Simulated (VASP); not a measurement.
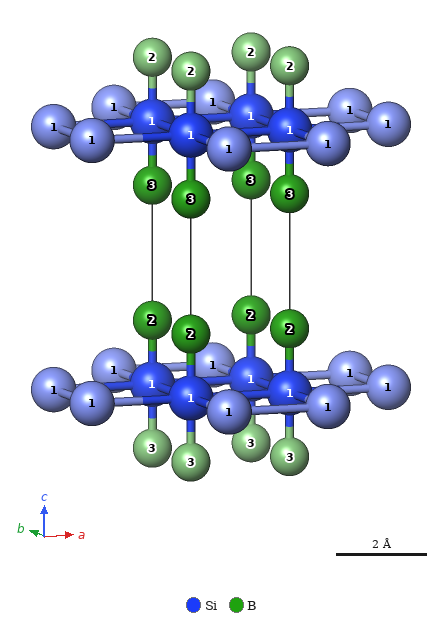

Fig. 1: The input geometry (ball-and-stick view of the cell of the calculation, seen slightly off an axis; neighbours outside the cell are drawn fainter; atoms are numbered from 1 in the order of the input). An atom can appear more than once, as a periodic image.

**SiB₂: geometry relaxation (part 1 of 6)**

SiB₂ (3 atoms in the cell), computed with Kohn-Sham DFT of a periodic cell, PBE, VASP PAW PBE potentials, recommended, no spin polarisation (VASP 6.6.1).

The structure was built on a prototype by a generator; it need not be a known phase. The run did not end well.

### INCAR
```
PREC = Normal
ENCUT = 520
EDIFF = 1E-4
ISMEAR = 0
SIGMA = 0.15
LREAL = False
LASPH = True
NELM = 60
ALGO = Fast
ISIF = 3
LWAVE = False
LCHARG = False
GGA = PE
IBRION = 2
NSW = 24
EDIFFG = -0.08
```

### KPOINTS
```
Automatic mesh
0
Gamma
  9 9 4
```

### POSCAR
```
SiB2
1.0
    2.3736342400      0.0000000000      0.0000000000
    0.0000000000      2.3736342400      0.0000000000
    0.0000000000      0.0000000000      5.9489849000
Si B
1 2
Direct
    0.0000000000      0.0000000000      0.0000000000
    0.0000000000      0.0000000000      0.2431562000
    0.0000000000      0.0000000000      0.7568438000
```

Hardware: 1 thread of Intel Xeon (Sapphire Rapids), 256 GiB of memory available, shared host.

Run as:
```bash
cat potpaw_PBE.64/Si/POTCAR potpaw_PBE.64/B/POTCAR > POTCAR
mpirun -np 1 vasp_std > vasp.out
```

### OSZICAR
```
N       E                     dE             d eps       ncg     rms          rms(c)
DAV:   1     0.254228533196E+02    0.25423E+02   -0.46719E+03   810   0.920E+02
DAV:   2    -0.585953080975E+01   -0.31282E+02   -0.30241E+02  1206   0.134E+02
DAV:   3    -0.693241701415E+01   -0.10729E+01   -0.10372E+01   940   0.242E+01
DAV:   4    -0.694941952180E+01   -0.17003E-01   -0.16914E-01  1305   0.299E+00
DAV:   5    -0.694950210733E+01   -0.82586E-04   -0.82483E-04  1055   0.139E-01    0.109E+01
RMM:   6    -0.479924280112E+01    0.21503E+01   -0.22939E+00   810   0.885E+00    0.575E+00
RMM:   7    -0.450364972687E+01    0.29559E+00   -0.64316E-01   810   0.576E+00    0.257E+00
RMM:   8    -0.449428108552E+01    0.93686E-02   -0.12955E-01   812   0.264E+00    0.703E-01
RMM:   9    -0.449295561384E+01    0.13255E-02   -0.13125E-02   823   0.102E+00    0.117E-01
RMM:  10    -0.449321252097E+01   -0.25691E-03   -0.26106E-03   823   0.409E-01    0.867E-02
RMM:  11    -0.449326631928E+01   -0.53798E-04   -0.58060E-04   684   0.178E-01
   1 F= -.44932663E+01 E0= -.44874476E+01  d E =-.449327E+01
       N       E                     dE             d eps       ncg     rms          rms(c)
DAV:   1    -0.149909390504E+03   -0.14542E+03   -0.15452E+03  1197   0.183E+02    0.355E+01
RMM:   2     0.910811612726E+02    0.24099E+03   -0.18883E+01  1068   0.834E+01    0.156E+01
RMM:   3     0.251452993023E+03    0.16037E+03   -0.51625E+01  1245   0.104E+02    0.119E+01
RMM:   4     0.310739791161E+03    0.59287E+02    0.61580E-01  1274   0.912E+01    0.113E+01
RMM:   5     0.442688384289E+03    0.13195E+03    0.10385E+02  1275   0.125E+02    0.659E+00
RMM:   6     0.471566466181E+03    0.28878E+02    0.74195E+01  1268   0.117E+02    0.576E+00
RMM:   7     0.497057923055E+03    0.25491E+02    0.86627E+01  1274   0.122E+02    0.425E+00
RMM:   8     0.507134567643E+03    0.10077E+02    0.46324E+01  1274   0.120E+02    0.364E+00
RMM:   9     0.508187968853E+03    0.10534E+01    0.12235E+01  1270   0.114E+02    0.370E+00
RMM:  10     0.511728806264E+03    0.35408E+01    0.14992E+00  1266   0.111E+02    0.330E+00
RMM:  11     0.530233521213E+03    0.18505E+02    0.60810E+01  1263   0.128E+02    0.630E+00
RMM:  12     0.529215222465E+03   -0.10183E+01    0.52316E+00  1268   0.118E+02    0.649E+00
RMM:  13     0.528563855720E+03   -0.65137E+00   -0.39253E+00  1272   0.114E+02    0.573E+00
RMM:  14     0.525741374382E+03   -0.28225E+01   -0.13418E+01  1262   0.106E+02    0.539E+00
RMM:  15     0.521926211021E+03   -0.38152E+01   -0.13685E+01  1259   0.100E+02    0.658E+00
RMM:  16     0.522237688524E+03    0.31148E+00    0.27902E+00  1260   0.979E+01    0.811E+00
RMM:  17     0.521981246263E+03   -0.25644E+00   -0.13400E+00  1266   0.953E+01    0.890E+00
RMM:  18     0.521622759441E+03   -0.35849E+00   -0.23183E+00  1266   0.927E+01    0.943E+00
RMM:  19     0.521374642862E+03   -0.24812E+00   -0.21748E+00  1256   0.907E+01    0.105E+01
RMM:  20     0.521119291679E+03   -0.25535E+00   -0.29889E+00  1249   0.882E+01    0.106E+01
RMM:  21     0.520414219174E+03   -0.70507E+00   -0.58068E+00  1248   0.859E+01    0.109E+01
RMM:  22     0.519694314609E+03   -0.71990E+00   -0.59033E+00  1257   0.837E+01    0.111E+01
RMM:  23     0.519909725023E+03    0.21541E+00   -0.53538E+00  1252   0.832E+01    0.111E+01
RMM:  24     0.520544157482E+03    0.63443E+00   -0.75245E+00  1257   0.843E+01    0.104E+01
RMM:  25     0.519847898013E+03   -0.69626E+00   -0.11234E+01  1258   0.838E+01    0.103E+01
RMM:  26     0.518916734838E+03   -0.93116E+00   -0.11311E+01  1257   0.824E+01    0.106E+01
RMM:  27     0.517914606808E+03   -0.10021E+01   -0.10165E+01  1247   0.806E+01    0.106E+01
RMM:  28     0.517168637281E+03   -0.74597E+00   -0.95830E+00  1254   0.792E+01    0.101E+01
RMM:  29     0.516121491141E+03   -0.10471E+01   -0.10377E+01  1248   0.779E+01    0.102E+01
RMM:  30     0.514970118551E+03   -0.11514E+01   -0.10241E+01  1246   0.764E+01    0.104E+01
RMM:  31     0.513945500135E+03   -0.10246E+01   -0.11691E+01  1251   0.754E+01    0.103E+01
RMM:  32     0.512806359694E+03   -0.11391E+01   -0.11339E+01  1252   0.741E+01    0.104E+01
RMM:  33     0.511717435302E+03   -0.10889E+01   -0.11562E+01  1254   0.735E+01    0.104E+01
RMM:  34     0.510808172757E+03   -0.90926E+00   -0.89091E+00  1258   0.724E+01    0.104E+01
RMM:  35     0.510151950614E+03   -0.65622E+00   -0.74941E+00  1253   0.721E+01    0.104E+01
RMM:  36     0.509844200223E+03   -0.30775E+00   -0.58770E+00  1255   0.714E+01    0.102E+01
RMM:  37     0.509408470059E+03   -0.43573E+00   -0.54312E+00  1256   0.707E+01    0.983E+00
RMM:  38     0.508844606418E+03   -0.56386E+00   -0.58408E+00  1251   0.703E+01    0.967E+00
RMM:  39     0.508360605895E+03   -0.48400E+00   -0.43393E+00  1247   0.693E+01    0.941E+00
RMM:  40     0.508292983875E+03   -0.67622E-01   -0.32695E+00  1256   0.682E+01    0.913E+00
RMM:  41     0.507917476033E+03   -0.37551E+00   -0.36003E+00  1255   0.673E+01    0.915E+00
RMM:  42     0.507478639549E+03   -0.43884E+00   -0.39153E+00  1251   0.667E+01    0.866E+00
RMM:  43     0.505969629982E+03   -0.15090E+01   -0.94238E+00  1257   0.680E+01    0.828E+00
RMM:  44     0.505446383121E+03   -0.52325E+00   -0.50751E+00  1257   0.678E+01    0.715E+00
RMM:  45     0.503569164907E+03   -0.18772E+01   -0.14018E+01  1254   0.695E+01    0.586E+00
RMM:  46     0.503816050817E+03    0.24689E+00   -0.71355E-02  1256   0.687E+01    0.557E+00
RMM:  47     0.502756503113E+03   -0.10595E+01   -0.75125E+00  1258   0.680E+01    0.555E+00
RMM:  48     0.502596886081E+03   -0.15962E+00   -0.18578E+00  1257   0.672E+01    0.587E+00
RMM:  49     0.502891779862E+03    0.29489E+00   -0.30967E+00  1256   0.651E+01    0.563E+00
RMM:  50     0.502911512285E+03    0.19732E-01   -0.20792E+00  1247   0.639E+01    0.576E+00
RMM:  51     0.502386893265E+03   -0.52462E+00   -0.38594E+00  1248   0.631E+01    0.579E+00
RMM:  52     0.502843283064E+03    0.45639E+00   -0.30778E-01  1254   0.624E+01    0.532E+00
RMM:  53     0.502582875787E+03   -0.26041E+00   -0.29939E+00  1257   0.614E+01    0.540E+00
RMM:  54     0.502584607742E+03    0.17320E-02   -0.13335E+00  1256   0.604E+01    0.547E+00
RMM:  55     0.502210288460E+03   -0.37432E+00   -0.29104E+00  1250   0.595E+01    0.558E+00
RMM:  56     0.503451933257E+03    0.12416E+01    0.31707E+00  1258   0.578E+01    0.517E+00
RMM:  57     0.506126982221E+03    0.26750E+01    0.68069E+00  1256   0.554E+01    0.455E+00
RMM:  58     0.506722147852E+03    0.59517E+00    0.75801E-01  1260   0.542E+01    0.449E+00
RMM:  59     0.506459733543E+03   -0.26241E+00   -0.14664E+00  1256   0.535E+01    0.463E+00
RMM:  60     0.506368878343E+03   -0.90855E-01   -0.11263E+00  1256   0.527E+01
   2 F= 0.50636888E+03 E0= 0.50637031E+03  d E =0.510862E+03
       N       E                     dE             d eps       ncg     rms          rms(c)
DAV:   1    -0.582110729716E+03   -0.10886E+04   -0.10881E+04  1588   0.491E+02    0.409E+01
RMM:   2    -0.292240789981E+03    0.28987E+03   -0.34436E+02  1187   0.268E+02    0.275E+01
RMM:   3     0.124506703058E+03    0.41675E+03   -0.17347E+02  1213   0.197E+02    0.158E+01
RMM:   4     0.172656436322E+03    0.48150E+02   -0.53199E+00  1263   0.166E+02    0.168E+01
RMM:   5     0.189434066149E+03    0.16778E+02    0.26204E+01  1272   0.141E+02    0.679E+00
RMM:   6     0.189398030719E+03   -0.36035E-01   -0.10120E+00  1272   0.108E+02    0.114E+01
RMM:   7     0.186913952963E+03   -0.24841E+01   -0.16564E+01  1264   0.973E+01    0.212E+01
RMM:   8     0.185130050605E+03   -0.17839E+01   -0.24494E+01  1262   0.847E+01    0.202E+01
RMM:   9     0.183262174947E+03   -0.18679E+01   -0.24943E+01  1262   0.754E+01    0.216E+01
RMM:  10     0.180810318839E+03   -0.24519E+01   -0.22599E+01  1263   0.679E+01    0.258E+01
RMM:  11     0.180368189815E+03   -0.44213E+00   -0.10129E+01  1261   0.611E+01    0.283E+01
RMM:  12     0.179816742082E+03   -0.55145E+00   -0.70959E+00  1265   0.564E+01    0.332E+01
RMM:  13     0.179511872021E+03   -0.30487E+00   -0.46912E+00  1267   0.528E+01    0.381E+01
RMM:  14     0.179482830922E+03   -0.29041E-01   -0.24233E+00  1268   0.498E+01    0.426E+01
RMM:  15     0.178971307402E+03   -0.51152E+00   -0.36885E+00  1264   0.475E+01    0.473E+01
RMM:  16     0.178365643109E+03   -0.60566E+00   -0.33880E+00  1261   0.454E+01    0.526E+01
RMM:  17     0.178036323325E+03   -0.32932E+00   -0.23391E+00  1261   0.434E+01    0.574E+01
RMM:  18     0.177856300001E+03   -0.18002E+00   -0.16106E+00  1259   0.416E+01    0.618E+01
RMM:  19     0.177693866004E+03   -0.16243E+00   -0.14216E+00  1261   0.401E+01    0.656E+01
RMM:  20     0.177566346561E+03   -0.12752E+00   -0.11541E+00  1263   0.386E+01    0.695E+01
RMM:  21     0.177429725836E+03   -0.13662E+00   -0.12724E+00  1261   0.372E+01    0.730E+01
RMM:  22     0.177361911954E+03   -0.67814E-01   -0.92614E-01  1261   0.360E+01    0.764E+01
RMM:  23     0.177202900341E+03   -0.15901E+00   -0.10843E+00  1262   0.349E+01    0.797E+01
RMM:  24     0.177173635063E+03   -0.29265E-01   -0.56352E-01  1259   0.339E+01    0.828E+01
RMM:  25     0.177075270926E+03   -0.98364E-01   -0.77994E-01  1258   0.330E+01    0.857E+01
RMM:  26     0.177023891946E+03   -0.51379E-01   -0.46336E-01  1259   0.321E+01    0.885E+01
RMM:  27     0.176929331041E+03   -0.94561E-01   -0.68572E-01  1259   0.313E+01    0.912E+01
RMM:  28     0.176882164697E+03   -0.47166E-01   -0.50631E-01  1259   0.305E+01    0.938E+01
RMM:  29     0.176808362403E+03   -0.73802E-01   -0.76954E-01  1259   0.298E+01    0.963E+01
RMM:  30     0.176723223189E+03   -0.85139E-01   -0.76646E-01  1259   0.291E+01    0.988E+01
RMM:  31     0.176629493716E+03   -0.93729E-01   -0.10441E+00  1259   0.284E+01    0.101E+02
RMM:  32     0.176515406698E+03   -0.11409E+00   -0.10413E+00  1259   0.278E+01    0.104E+02
RMM:  33     0.176373023967E+03   -0.14238E+00   -0.10480E+00  1258   0.272E+01    0.106E+02
RMM:  34     0.176307422486E+03   -0.65601E-01   -0.60196E-01  1259   0.266E+01    0.109E+02
RMM:  35     0.176256645669E+03   -0.50777E-01   -0.57312E-01  1259   0.260E+01    0.112E+02
RMM:  36     0.176186801823E+03   -0.69844E-01   -0.55743E-01  1259   0.255E+01    0.114E+02
RMM:  37     0.176147397947E+03   -0.39404E-01   -0.49305E-01  1259   0.250E+01    0.117E+02
RMM:  38     0.176078449004E+03   -0.68949E-01   -0.47124E-01  1258   0.246E+01    0.120E+02
RMM:  39     0.176033225197E+03   -0.45224E-01   -0.48865E-01  1257   0.241E+01    0.122E+02
RMM:  40     0.175940236831E+03   -0.92988E-01   -0.64501E-01  1258   0.237E+01    0.125E+02
RMM:  41     0.175894896761E+03   -0.45340E-01   -0.54478E-01  1259   0.232E+01    0.128E+02
RMM:  42     0.175779599377E+03   -0.11530E+00   -0.84233E-01  1255   0.229E+01    0.131E+02
RMM:  43     0.175732913126E+03   -0.46686E-01   -0.53867E-01  1259   0.224E+01    0.133E+02
RMM:  44     0.175644279679E+03   -0.88633E-01   -0.57582E-01  1254   0.221E+01    0.135E+02
RMM:  45     0.175611724756E+03   -0.32555E-01   -0.37197E-01  1257   0.217E+01    0.137E+02
RMM:  46     0.175540415495E+03   -0.71309E-01   -0.49746E-01  1256   0.214E+01    0.140E+02
RMM:  47     0.177151154470E+03    0.16107E+01    0.19297E+00  1261   0.211E+01    0.141E+02
RMM:  48     0.176442800292E+03   -0.70835E+00   -0.15006E+00  1260   0.207E+01    0.143E+02
RMM:  49     0.176591896438E+03    0.14910E+00    0.42652E-01  1260   0.203E+01    0.145E+02
RMM:  50     0.175444963611E+03   -0.11469E+01   -0.20227E+00  1261   0.202E+01    0.148E+02
RMM:  51     0.175167211935E+03   -0.27775E+00   -0.38098E-01  1262   0.198E+01    0.150E+02
RMM:  52     0.186756951696E+03    0.11590E+02   -0.45375E-01  1264   0.332E+01    0.143E+02
RMM:  53     0.190152476943E+03    0.33955E+01   -0.89894E-01  1259   0.352E+01    0.139E+02
RMM:  54     0.191318144793E+03    0.11657E+01   -0.77496E-01  1265   0.345E+01    0.140E+02
RMM:  55     0.191212099890E+03   -0.10604E+00    0.13139E+00  1261   0.309E+01    0.141E+02
RMM:  56     0.192047051998E+03    0.83495E+00   -0.25359E+00  1260   0.320E+01    0.138E+02
RMM:  57     0.194525964404E+03    0.24789E+01   -0.65210E+00  1262   0.383E+01    0.127E+02
RMM:  58     0.194352845244E+03   -0.17312E+00   -0.12231E+00  1259   0.350E+01    0.126E+02
RMM:  59     0.194347025485E+03   -0.58198E-02   -0.90169E-01  1264   0.326E+01    0.124E+02
RMM:  60     0.194093797910E+03   -0.25323E+00   -0.22433E-01  1263   0.317E+01
   3 F= 0.19409380E+03 E0= 0.19409697E+03  d E =0.198587E+03
       N       E                     dE             d eps       ncg     rms          rms(c)
DAV:   1    -0.440846294129E+03   -0.63519E+03   -0.59866E+03  1597   0.184E+02    0.746E+01
RMM:   2    -0.128964035420E+03    0.31188E+03   -0.13627E+02   878   0.917E+01    0.427E+01
RMM:   3     0.677544904623E+02    0.19672E+03   -0.59952E+01   958   0.501E+01    0.372E+01
RMM:   4     0.393644612923E+03    0.32589E+03    0.29395E+01  1268   0.155E+02    0.148E+01
RMM:   5     0.590372771241E+03    0.19673E+03    0.36262E+02  1252   0.219E+02    0.292E+01
RMM:   6     0.623715670596E+03    0.33343E+02    0.21205E+02  1254   0.199E+02    0.145E+01
RMM:   7     0.647295584252E+03    0.23580E+02    0.21165E+02  1254   0.210E+02    0.333E+00
RMM:   8     0.656621490853E+03    0.93259E+01    0.98269E+01  1254   0.192E+02    0.434E+00
RMM:   9     0.661553026545E+03    0.49315E+01    0.52502E+01  1248   0.182E+02    0.585E+00
RMM:  10     0.663177090216E+03    0.16241E+01    0.17640E+01  1242   0.173E+02    0.639E+00
RMM:  11     0.663334329649E+03    0.15724E+00    0.32134E+00  1248   0.165E+02    0.685E+00
RMM:  12     0.662292385071E+03   -0.10419E+01   -0.97608E+00  1244   0.159E+02    0.746E+00
RMM:  13     0.661099087642E+03   -0.11933E+01   -0.11982E+01  1242   0.154E+02    0.790E+00
RMM:  14     0.659406165731E+03   -0.16929E+01   -0.16892E+01  1242   0.150E+02    0.813E+00
RMM:  15     0.657435751195E+03   -0.19704E+01   -0.18850E+01  1244   0.148E+02    0.887E+00
RMM:  16     0.655021290127E+03   -0.24145E+01   -0.22832E+01  1242   0.146E+02    0.929E+00
RMM:  17     0.652607725155E+03   -0.24136E+01   -0.24481E+01  1242   0.143E+02    0.933E+00
RMM:  18     0.650345821484E+03   -0.22619E+01   -0.27022E+01  1242   0.138E+02    0.848E+00
RMM:  19     0.647643310153E+03   -0.27025E+01   -0.28463E+01  1242   0.135E+02    0.822E+00
RMM:  20     0.645298009522E+03   -0.23453E+01   -0.26062E+01  1242   0.132E+02    0.779E+00
RMM:  21     0.643109666749E+03   -0.21883E+01   -0.23108E+01  1242   0.129E+02    0.751E+00
RMM:  22     0.641476599451E+03   -0.16331E+01   -0.19693E+01  1242   0.127E+02    0.666E+00
RMM:  23     0.639729429566E+03   -0.17472E+01   -0.19013E+01  1242   0.125E+02    0.627E+00
RMM:  24     0.637643148648E+03   -0.20863E+01   -0.19762E+01  1242   0.123E+02    0.637E+00
RMM:  25     0.635924579939E+03   -0.17186E+01   -0.17777E+01  1242   0.122E+02    0.652E+00
RMM:  26     0.633604128949E+03   -0.23205E+01   -0.19176E+01  1242   0.121E+02    0.682E+00
RMM:  27     0.631990468661E+03   -0.16137E+01   -0.16412E+01  1242   0.119E+02    0.698E+00
RMM:  28     0.630413123001E+03   -0.15773E+01   -0.15649E+01  1242   0.118E+02    0.722E+00
RMM:  29     0.628923184170E+03   -0.14899E+01   -0.14441E+01  1244   0.117E+02    0.745E+00
RMM:  30     0.627468183621E+03   -0.14550E+01   -0.14724E+01  1242   0.115E+02    0.768E+00
RMM:  31     0.626009931681E+03   -0.14583E+01   -0.13361E+01  1242   0.114E+02    0.799E+00
RMM:  32     0.625216490470E+03   -0.79344E+00   -0.99376E+00  1240   0.112E+02    0.824E+00
RMM:  33     0.623916501859E+03   -0.13000E+01   -0.10701E+01  1240   0.110E+02    0.851E+00
RMM:  34     0.622892020303E+03   -0.10245E+01   -0.10361E+01  1240   0.109E+02    0.871E+00
RMM:  35     0.621866651429E+03   -0.10254E+01   -0.10183E+01  1240   0.107E+02    0.894E+00
RMM:  36     0.621003073862E+03   -0.86358E+00   -0.89705E+00  1240   0.105E+02    0.912E+00
RMM:  37     0.619897246971E+03   -0.11058E+01   -0.85412E+00  1240   0.104E+02    0.944E+00
RMM:  38     0.619024960984E+03   -0.87229E+00   -0.78571E+00  1240   0.102E+02    0.961E+00
RMM:  39     0.618293467098E+03   -0.73149E+00   -0.70155E+00  1240   0.101E+02    0.980E+00
RMM:  40     0.617619126502E+03   -0.67434E+00   -0.63961E+00  1240   0.990E+01    0.998E+00
RMM:  41     0.616997637583E+03   -0.62149E+00   -0.58153E+00  1240   0.974E+01    0.102E+01
RMM:  42     0.616512664486E+03   -0.48497E+00   -0.51632E+00  1240   0.959E+01    0.103E+01
RMM:  43     0.615980429854E+03   -0.53223E+00   -0.48774E+00  1240   0.943E+01    0.105E+01
RMM:  44     0.615567676353E+03   -0.41275E+00   -0.42677E+00  1240   0.929E+01    0.107E+01
RMM:  45     0.615224847003E+03   -0.34283E+00   -0.36196E+00  1240   0.914E+01    0.108E+01
RMM:  46     0.614894804245E+03   -0.33004E+00   -0.31945E+00  1240   0.901E+01    0.110E+01
RMM:  47     0.615393226444E+03    0.49842E+00   -0.10780E+00  1240   0.883E+01    0.109E+01
RMM:  48     0.612206810464E+03   -0.31864E+01   -0.10946E+01  1242   0.882E+01    0.116E+01
```

The PBE cell relaxation behind this (3 atoms in its input) lasted 8.8 min of wall time on one MPI rank of Intel Xeon Platinum 8488C (Sapphire Rapids). The machine was shared, so the time is rough.
